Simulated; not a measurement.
**BSiNH (doublet): inputs that go wrong at a displaced geometry (v2)**

1 input is run for BSiNH (doublet) as typed; the log has to tell whether the result can be used and what must change.

The runs use an electronic-structure code, Gaussian basis; the settings change from run to run.

22 further runs of the same task are left out: 10 that didn't finish, 12 set aside as unsound or not needed.

## (1) The system

The geometry is a PBE0/def2-TZVP stationary point (not a proven minimum) with its atoms shifted at random (size 0.100 Å).

4 atoms, charge 0, spin multiplicity 2.

Atoms are counted from 1 here; the program's logs count them from 0.

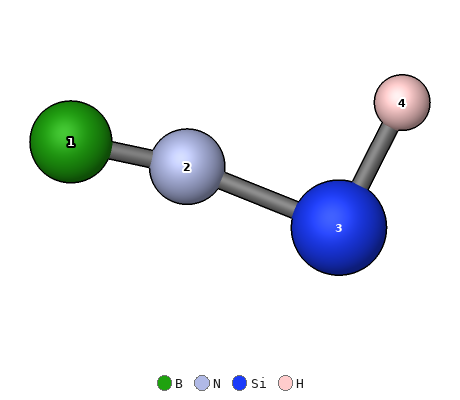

The geometry (boron green, nitrogen light blue, silicon blue, hydrogen pink); atoms are numbered from 1 in the order of the file.

Coordinates:

```xyz
4
charge 0, multiplicity 2
B     0.08891    0.02795    1.92586
N    -0.07597    0.09477    0.67969
Si    0.00065   -0.10607   -1.03246
H     0.08376    1.33871   -1.33301
```

## (2) Input 1

Input file in.yaml:

```yaml
crystal:
  periodic: [false, false, false]
  atoms:
    - {symbol: B, position_ang: [0.088909, 0.027952, 1.925860]}
    - {symbol: N, position_ang: [-0.075965, 0.094771, 0.679690]}
    - {symbol: Si, position_ang: [0.000655, -0.106068, -1.032458]}
    - {symbol: H, position_ang: [0.083764, 1.338709, -1.333008]}
basis:
  gaussian: {orbitals: cc-pVDZ}
magnetization: {spin_polarized: true, initial_magnetization: 2}
correlation: {method: mp2, electrons: outside_noble_gas}
```

On the command line:

```bash
$ dft run in.yaml --threads 1 --pin off --events-out ev --progress --plain --max-ram 2393MiB
```

What it wrote:

```text
Error: a molecule whose nuclei and cores have a total charge of 27 cannot have a net charge of 0 together with 2 unpaired electrons
```

It took 0.03 s on 1 thread of Arm Neoverse V1, shared host.

What is wrong: The run was refused. The number of unpaired electrons doesn't fit the electron count. Fix: make charge and initial_magnetization agree.

## (3) Summary

```tsv
input	level	ended	cause	time
1	MP2 on UHF/cc-pVDZ	refused	the number of unpaired electrons doesn't fit the electron count	0.03 s
```

1 refused.
